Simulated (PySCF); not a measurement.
## Electronic structure of C4H11FO2Si2 in real space

The calculation's input:

```
{"job": {"xc": "KT3", "basis": "6-31G*", "kind": "nmr", "pop": true}, "charge": 0, "multiplicity": 1}
C     -2.475487     0.078694    -1.617150
Si    -1.691542    -0.460461     0.022910
C     -2.498050     0.477631     1.493054
O     -3.648770     0.352199     1.826380
O     -0.136094     0.009862     0.094944
Si     1.430388    -0.044591    -0.356319
C      2.247713    -1.611897     0.323551
C      2.182142     1.527165     0.446752
F      3.520028     1.643024     0.118396
H     -3.543405    -0.116318    -1.623588
H     -2.034796    -0.455562    -2.454510
H     -2.332953     1.142232    -1.795569
H     -1.758629    -1.905605     0.240008
H     -1.847029     1.181840     2.059122
H      1.488663     0.049516    -1.816082
H      1.841517    -2.502497    -0.147376
H      3.318848    -1.603703     0.146980
H      2.090085    -1.708324     1.395338
H      1.703467     2.446669     0.100788
H      2.138758     1.510804     1.539334
```

Launched as:

```sh
OMP_NUM_THREADS=1 python ens_run.py task.json out
```

Geometry: GFN2-xTB.

These are results of KT3/6-31G*, SCF density, gas phase, non-relativistic (PySCF), not measurements.

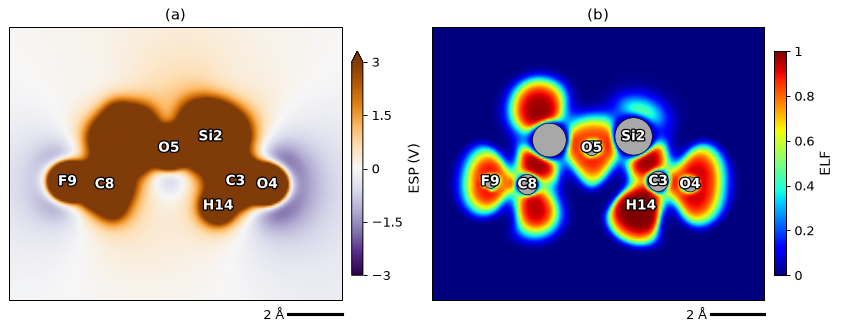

Figure 1. (a) molecular electrostatic potential; (b) electron localisation function on the plane of atoms Si2, C3 and H14. Grey discs cover the atomic cores in the ELF map.

Question: Describe what can be read from this map.

Answer:
- Atoms in the plane: Si, C, O, F and H.
- C–O (1.20 Å): the ELF peaks at about 0.85 between the atoms: a short, multiple covalent bond.
- C–F (1.38 Å): the ELF peaks at about 0.80 between the atoms, as expected for a polar covalent bond.
- Si–O (1.63 Å): the ELF peaks at about 0.85 between the atoms, as expected for a polar covalent bond.
- C–Si (1.92 Å): the ELF peaks at about 1 between the atoms (localised, covalent bonding).
- C–H (1.11 Å): the ELF climbs to about 1 towards the hydrogen, as it does in any bond to H; a covalent bond by its length.
- The ELF also peaks beside O4, F9 and O5, away from the bonds: lone-pair regions.
- In this plane, outside the dense part of the molecule, the potential is most negative (−1.7 V) near O4.

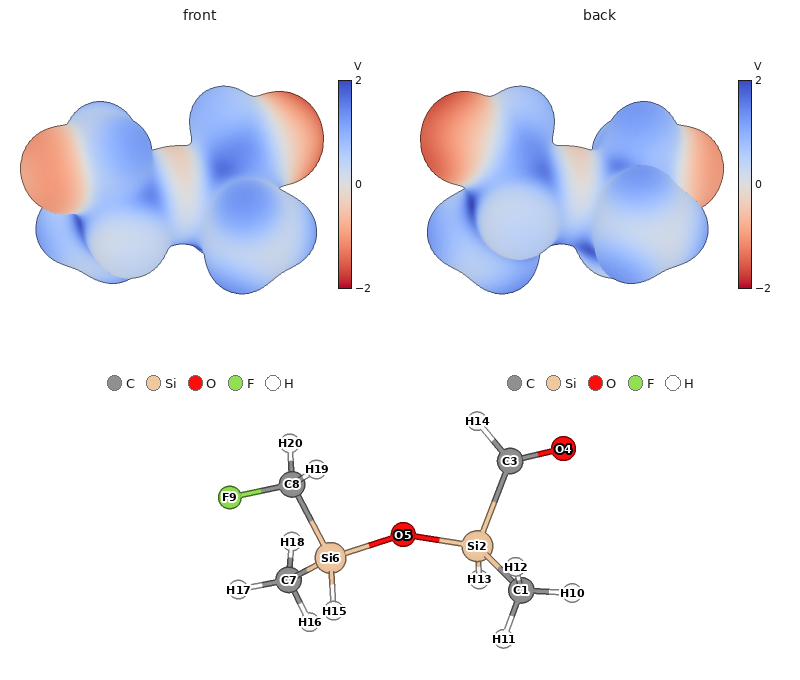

Figure 2. The electrostatic potential painted on the density surface at 0.004 e/bohr³, seen from the front and from behind; the colour scale runs from red (negative) to blue (positive). The bare structure is drawn below in the same view.

Question: Where is the surface potential most negative and most positive?

Answer: The most negative region (about −1.5 V) lies over O4, the most positive (about +1.8 V) over Si2 and Si6. O4 is a likely acceptor of a hydrogen bond.

Question: How polar is the molecule by this calculation?

Answer: Its dipole moment is 1.46 D.

Run time: the KT3/6-31G* NMR shielding run behind this (20 atoms in its input) took 38 s of wall time on one thread of Intel Xeon 6975P-C, with a peak memory of 0.65 GiB. The host was shared with other jobs, which can slow a run.
